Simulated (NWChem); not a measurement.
# CH$_{4}$Si: single-point calculation

- system: CH$_{4}$Si
- method: revPBE/jun-cc-pV(D+d)Z, RKS, dispersion D3(BJ) (NWChem 7.3.0)

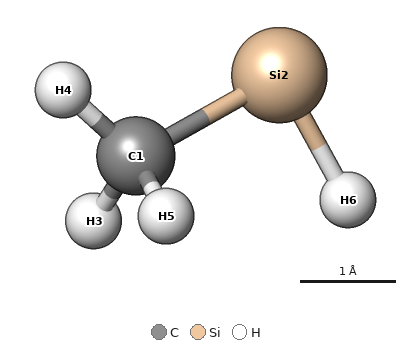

*The structure (ball-and-stick view, seen at a tilt; atoms are numbered from 1 in the order of the input).*

Bond lengths as drawn: C–H 1.09 to 1.10 Å, C–Si 1.89 Å and H–Si 1.53 Å.

### Key numbers

- outcome: converged
- total energy: −329.876174 hartree
- dispersion energy: −0.008516 hartree
- hardware: 1 thread of Intel Xeon (Granite Rapids), 16 GiB of memory available, shared host
- wall time: 8.7 s
- peak memory: 0.12 GiB

### Input
```
start nw
title "CH4Si"
memory stack 880 mb heap 220 mb global 1100 mb
geometry units angstroms noautosym nocenter noautoz
  C       -2.823500      -2.705160      -1.362380
  Si      -3.017550      -1.021650      -2.204550
  H       -1.963160      -3.235790      -1.790040
  H       -3.707090      -3.339910      -1.439030
  H       -2.579850      -2.558800      -0.302030
  H       -1.606350      -0.551680      -1.842320
end
basis "ao basis" spherical bse
  C library "jun-cc-pV(D+d)Z"
  Si library "jun-cc-pV(D+d)Z"
  H library "jun-cc-pV(D+d)Z"
end
dft
  xc revpbe cpbe96
  mult 1
  disp vdw 4
  grid fine
  convergence energy 1e-08
  iterations 100
  mulliken
  print low
end
task dft energy
```

Launched with:
```bash
nwchem nw.nw > nw.out
```

### The program's output
```
Northwest Computational Chemistry Package (NWChem) 7.3.0
             --------------------------------------------------------

           Job information
           ---------------

    nwchem branch   = 7.3.0
    use scalapack   = T
    input           = nw.nw
    prefix          = nw.
    data base       = ./nw.db
    status          = startup
    nproc           =        1

           Memory information
           ------------------

    heap     =     28835838 doubles =      220.0 Mbytes
    stack    =    115343355 doubles =      880.0 Mbytes
    global   =    144179200 doubles =     1100.0 Mbytes (distinct from heap & stack)
    total    =    288358393 doubles =     2200.0 Mbytes
    verify   = yes
    hardfail = no

           Directory information
           ---------------------

  0 permanent = .
  0 scratch   = .

                                NWChem Input Module
                                -------------------

                                       CH4Si
                                       -----

 Scaling coordinates for geometry "geometry" by  1.889725989
 (inverse scale =  0.529177249)

                             Geometry "geometry" -> ""
                             -------------------------

 Output coordinates in angstroms (scale by  1.889725989 to convert to a.u.)

  No.       Tag          Charge          X              Y              Z
 ---- ---------------- ---------- -------------- -------------- --------------
    1 C                    6.0000    -2.82350000    -2.70516000    -1.36238000
    2 Si                  14.0000    -3.01755000    -1.02165000    -2.20455000
    3 H                    1.0000    -1.96316000    -3.23579000    -1.79004000
    4 H                    1.0000    -3.70709000    -3.33991000    -1.43903000
    5 H                    1.0000    -2.57985000    -2.55880000    -0.30203000
    6 H                    1.0000    -1.60635000    -0.55168000    -1.84232000

      Atomic Mass
      -----------

      C                 12.000000
      Si                27.976930
      H                  1.007825

 Effective nuclear repulsion energy (a.u.)      48.6037023079

            Nuclear Dipole moment (a.u.)
            ----------------------------
        X                 Y               Z
 ---------------- ---------------- ----------------
  -130.4726348884   -76.0052327949   -83.9253767692

            XYZ format geometry
            -------------------
     6
 geometry
 C                    -2.82350000    -2.70516000    -1.36238000
 Si                   -3.01755000    -1.02165000    -2.20455000
 H                    -1.96316000    -3.23579000    -1.79004000
 H                    -3.70709000    -3.33991000    -1.43903000
 H                    -2.57985000    -2.55880000    -0.30203000
 H                    -1.60635000    -0.55168000    -1.84232000

 ==============================================================================
                                internuclear distances
 ------------------------------------------------------------------------------
       center one      |      center two      | atomic units |  angstroms
 ------------------------------------------------------------------------------
    2 Si               |   1 C                |     3.57608  |     1.89238
    3 H                |   1 C                |     2.07409  |     1.09756
    4 H                |   1 C                |     2.06103  |     1.09065
    5 H                |   1 C                |     2.07451  |     1.09778
    6 H                |   2 Si               |     2.89293  |     1.53087
 ------------------------------------------------------------------------------
                         number of included internuclear distances:          5
 ==============================================================================

 ==============================================================================
                                 internuclear angles
 ------------------------------------------------------------------------------
        center 1       |       center 2       |       center 3       |  degrees
 ------------------------------------------------------------------------------
    2 Si               |   1 C                |   3 H                |   109.70
    2 Si               |   1 C                |   4 H                |   113.79
    2 Si               |   1 C                |   5 H                |   109.51
    3 H                |   1 C                |   4 H                |   109.04
    3 H                |   1 C                |   5 H                |   105.48
    4 H                |   1 C                |   5 H                |   108.98
    1 C                |   2 Si               |   6 H                |    94.20
 ------------------------------------------------------------------------------
                            number of included internuclear angles:          7
 ==============================================================================

                      Basis "ao basis" -> "" (spherical)
                      -----
  [basis functions not shown]

 Summary of "ao basis" -> "" (spherical)
 ------------------------------------------------------------------------------
       Tag                 Description            Shells   Functions and Types
 ---------------- ------------------------------  ------  ---------------------
 C                      jun-cc-pV(D+d)Z              8       18   4s3p1d
 Si                     jun-cc-pV(D+d)Z             11       27   5s4p2d
 H                      jun-cc-pV(D+d)Z              3        5   2s1p

  pbe96 is a nonlocal functional; adding pw91lda local functional.

                                 NWChem DFT Module
                                 -----------------

                                       CH4Si

  Caching 1-el integrals
   Time after variat. SCF:      0.4

     ---------------------------------------------
      Total Density - Mulliken Population Analysis
     ---------------------------------------------

    Atom       Charge   Shell Charges
 -----------   ------   -------------------------------------------------------
    1 C    6     6.73   2.00  0.74  0.54  0.06  2.14  1.21  0.03  0.02
    2 Si  14    13.62   2.00  2.01  0.94  0.86  0.06  6.00  0.94  0.68  0.02  0.00  0.11
    3 H    1     0.82   0.65  0.14  0.03
    4 H    1     0.84   0.67  0.14  0.03
    5 H    1     0.82   0.65  0.14  0.03
    6 H    1     1.16   0.72  0.43  0.01
   Time prior to 1st pass:      0.4

           Memory utilization after 1st SCF pass:
           Heap Space remaining (MW):        0.00                 327
          Stack Space remaining (MW):      115.34           115342836

   convergence    iter        energy       DeltaE   RMS-Dens  Diis-err    time
 ---------------- ----- ----------------- --------- --------- ---------  ------
 d= 0,ls=0.0,diis     1   -329.8555247213 -3.78D+02  8.36D-03  1.75D-01     1.4
 d= 0,ls=0.0,diis     2   -329.8613662286 -5.84D-03  5.46D-03  9.67D-02     2.3
 d= 0,ls=0.0,diis     3   -329.8706356933 -9.27D-03  2.00D-03  3.75D-02     3.3
 d= 0,ls=0.0,diis     4   -329.8760680163 -5.43D-03  5.14D-04  4.93D-04     4.2
 d= 0,ls=0.0,diis     5   -329.8761707137 -1.03D-04  8.25D-05  1.87D-05     5.1
  Resetting Diis
 d= 0,ls=0.0,diis     6   -329.8761739077 -3.19D-06  2.05D-05  1.55D-06     6.1
 d= 0,ls=0.0,diis     7   -329.8761741584 -2.51D-07  8.51D-06  4.43D-08     7.0
 d= 0,ls=0.0,diis     8   -329.8761741552  3.18D-09  4.50D-06  6.41D-08     7.9

         Total DFT energy =     -329.876174155193
      One electron energy =     -550.913171514851
           Coulomb energy =      200.127666977984
    Exchange-Corr. energy =      -27.685856130317
 Nuclear repulsion energy =       48.603702307884

    Dispersion correction =       -0.008515795893

 Numeric. integr. density =       23.999999714216

     Total iterative time =      7.4s

     ---------------------------------------------
      Total Density - Mulliken Population Analysis
     ---------------------------------------------

    Atom       Charge   Shell Charges
 -----------   ------   -------------------------------------------------------
    1 C    6     6.43   2.02  0.65  0.53  0.08  2.11  0.98  0.05  0.02
    2 Si  14    13.86   2.00  2.03  0.94  0.84  0.07  6.01  1.16  0.65  0.00  0.00  0.14
    3 H    1     0.88   0.74  0.11  0.03
    4 H    1     0.88   0.75  0.10  0.03
    5 H    1     0.88   0.74  0.11  0.03
    6 H    1     1.08   0.73  0.34  0.01

     -------------------------------------------
      Total Density - Lowdin Population Analysis
     -------------------------------------------

    Atom       Charge   Shell Charges
 -----------   ------   -------------------------------------------------------
    1 C    6     6.49   1.88  0.56  0.38  0.12  1.88  1.34  0.24  0.09
    2 Si  14    13.72   2.00  1.82  0.88  0.60  0.16  5.94  1.15  0.86  0.09  0.00  0.21
    3 H    1     0.91   0.59  0.23  0.09
    4 H    1     0.93   0.61  0.23  0.09
    5 H    1     0.91   0.59  0.23  0.09
    6 H    1     1.05   0.63  0.39  0.03

 Task  times  cpu:        7.9s     wall:        7.9s
 Total times  cpu:        7.9s     wall:        7.9s
```

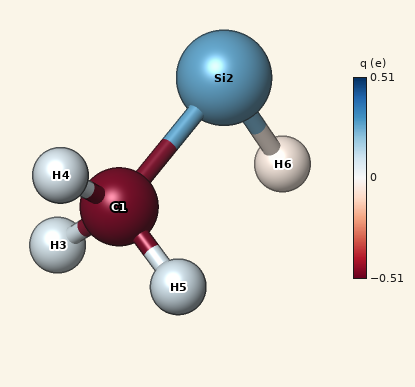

*Löwdin charges, as the colour of each atom (ball-and-stick view, seen at a tilt; atoms are numbered from 1 in the order of the input).*

By element: C −0.49, Si +0.28 and H −0.05 to +0.09 e.
